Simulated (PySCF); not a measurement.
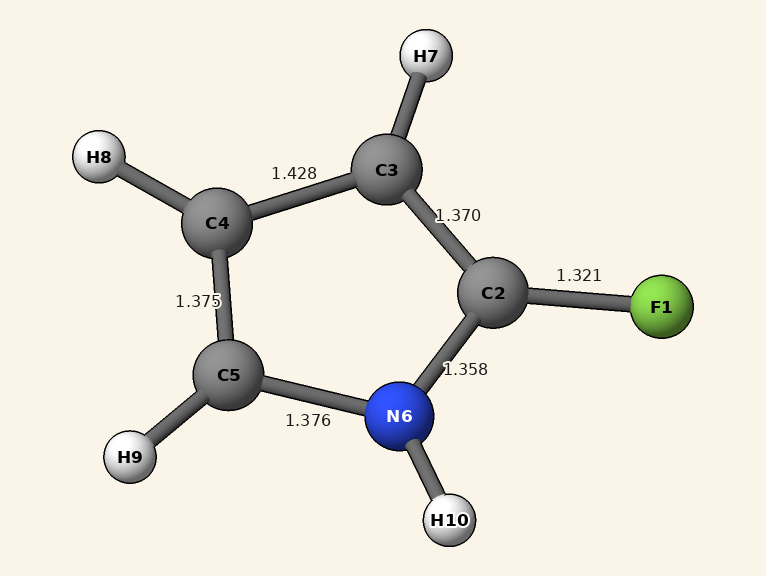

Bond lengths are marked in Å; every bond is drawn as one stick. The geometry was computed by an optimisation with PBE0-D3(BJ)/def2-SVP. No frequency run is at hand to confirm it as a minimum.

Q: Assign a bond order to each marked bond.

A: F1–C2 single; C2–C3 aromatic; C2–N6 aromatic; C3–C4 aromatic; C4–C5 aromatic; C5–N6 aromatic.

Q: Give the structure as SMILES.

A: Fc1ccc[nH]1

Time and hardware: the PBE0-D3(BJ)/def2-SVP geometry optimisation behind this (10 atoms in its input) needed 78 s (wall time) on one thread (processor not recorded).
